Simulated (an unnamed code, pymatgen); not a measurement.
**What cell gives these lines?**

Radiation: Cu Kα (mean) X-rays, λ = 1.54184 Å. One phase. Its formula is CrCoO2. Its calculated density is 5.73 g/cm³.

Calculated pattern (pymatgen): kinematic powder X-ray diffraction, neutral independent atoms without anomalous dispersion, Lorentz-polarisation factor of an unpolarised beam without monochromator, no thermal factor. In this Laue class inequivalent planes fall at the same angle; a line is named by one strong member, which may differ between radiations. Listed are lines of intensity 1 or more between 10° and 90°.

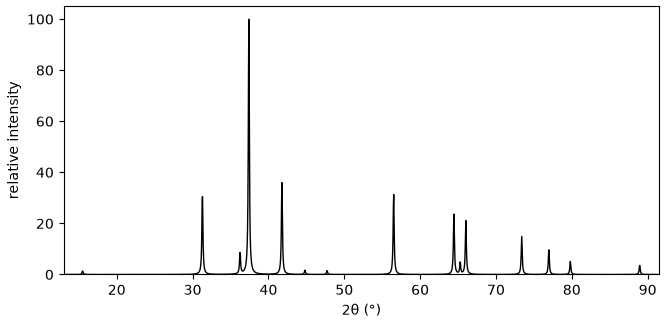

```csv
2θ (°),I
15.500,1.4
31.293,32.3
36.256,8.5
37.415,100.0
41.775,36.0
44.814,1.7
47.726,1.6
56.509,31.8
64.452,23.6
65.285,4.5
66.026,21.0
73.394,14.9
76.966,9.7
79.803,5.1
88.946,3.7
```

Q: What are the crystal system, the lattice parameters and the possible space groups?

The lines index on hexagonal axes, where 1/d² = 4(h² + hk + k²)/(3a²) + l²/c². Least squares over the listed lines gives 4/(3a²) = 0.159492 and 1/c² = 0.003400 Å⁻².

| 2θ (°) | 1/d² obs | hkl | 1/d² calc |
| --- | --- | --- | --- |
| 15.500 | 0.03060 | 003 | 0.03060 |
| 31.293 | 0.12239 | 006 | 0.12239 |
| 36.256 | 0.16289 | 101 | 0.16289 |
| 37.415 | 0.17309 | 012 | 0.17309 |
| 41.775 | 0.21389 | 104 | 0.21389 |
| 44.814 | 0.24448 | 015 | 0.24448 |
| 47.726 | 0.27538 | 009 | 0.27537 |
| 56.509 | 0.37707 | 018 | 0.37707 |
| 64.452 | 0.47848 | 110 | 0.47848 |
| 65.285 | 0.48955 | 0 0 12 | 0.48955 |
| 66.026 | 0.49946 | 1 0 10 | 0.49946 |
| 73.394 | 0.60087 | 116 | 0.60086 |
| 76.966 | 0.65156 | 202 | 0.65157 |
| 79.803 | 0.69236 | 024 | 0.69236 |
| 88.946 | 0.82583 | 0 1 14 | 0.82583 |

Cell: a = 2.8913 Å, c = 17.1507 Å; volume 124.2 Å³.

All indices obey -h+k+l=3n, so the lattice is rhombohedrally centred (R). The space group sets no further condition on zones or rows. Absences alone leave R3, R-3, R32, R3m and R-3m; intensities must choose among them.

Z = ρV/(1.6605 M) = 5.73 × 124.2/(1.6605 × 142.93) = 3.00, so Z = 3.

The structure behind the pattern is CrCoO2 in R-3m (no. 166):

| site | atom | x | y | z |
| --- | --- | --- | --- | --- |
| 3a | Co | 0 | 0 | 0 |
| 3b | Cr | 2/3 | 1/3 | 5/6 |
| 6c | O | 0 | 0 | 0.8932 |

The structure is made up (other elements in a known structure type) and was relaxed with DFT (PBEsol) in that symmetry; it need not be stable.

Wall times of the underlying runs (CrCoO2), all on 4 threads of Intel Xeon Platinum 8488C (Sapphire Rapids), shared host:

| program | run | level | atoms | k-mesh | cutoff | wall time |
| --- | --- | --- | --- | --- | --- | --- |
| pymatgen | X-ray powder pattern | – | – | – | – | 1.9 s |
| unnamed code | cell relaxation | PBEsol, spin-polarised | 4 | 11×11×11 | 420 eV | 51 s |

[Logs are printed without paths, hosts, clocks, repeated set-up lines and the standing remarks that a program may print on its own settings, such as how far it seeks lower states.]

[A formula made up here can match a known compound.]
